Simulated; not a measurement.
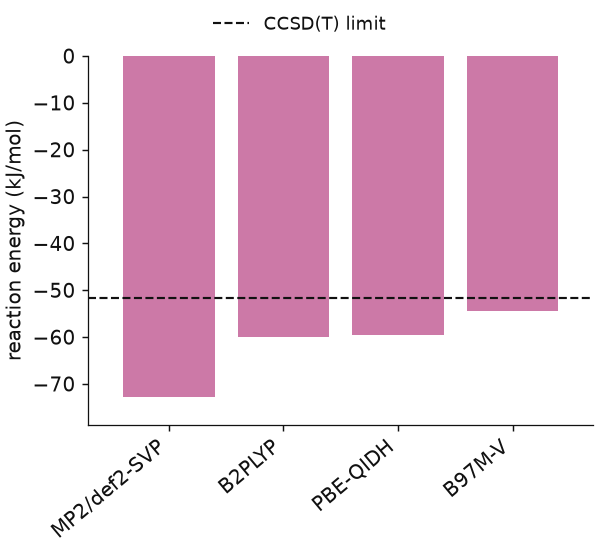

Electronic reaction energy of C₂BrF₅ (FC(F)(F)C(F)(F)Br) + SnH₄O ([OH][SnH3]) → CH₃F₃OSn (FC(F)(F)[O][SnH3]) + CHBrF₂ (FC(F)Br) (SMILES in brackets) at several levels (functionals in def2-TZVPP unless a basis is named), isolated molecules at PBE0-D4 triple-zeta geometries, minima by their frequencies, no zero-point or thermal terms. The line is frozen-core CCSD(T) at the basis limit (MP2 extrapolated from triple and quadruple zeta, plus CCSD(T) less MP2 in a smaller set). B2PLYP and PBE-QIDH hold a correlation term that converges slowly with the basis, so part of the distance to the limit is basis error. No dispersion term is added to B2PLYP and PBE-QIDH. The distance of MP2/def2-SVP to the limit includes basis error. Core potentials past Kr.

> What do zero-point energy and temperature add?

Zero-point change 5.0 kJ/mol; at 298.15 K and 1 bar the CCSD(T) limit plus thermal terms gives an enthalpy of reaction of −48.0 and a free energy of −52.2 kJ/mol (harmonic PBE0-D4 modes, ideal gas).

> Give the values.

```tsv
level	kJ/mol	less CCSD(T) limit
MP2/def2-SVP	−72.9	−21.2
B2PLYP	−60.0	−8.3
PBE-QIDH	−59.5	−7.9
B97M-V	−54.5	−2.9
CCSD(T) limit	−51.6	0.0
```

Known limits of this run: no scalar relativity up to krypton; outer-core shells are correlated without core-valence functions, which makes the correlated values less sure; spin-orbit coupling is left out, and with Sn it can shift these values.
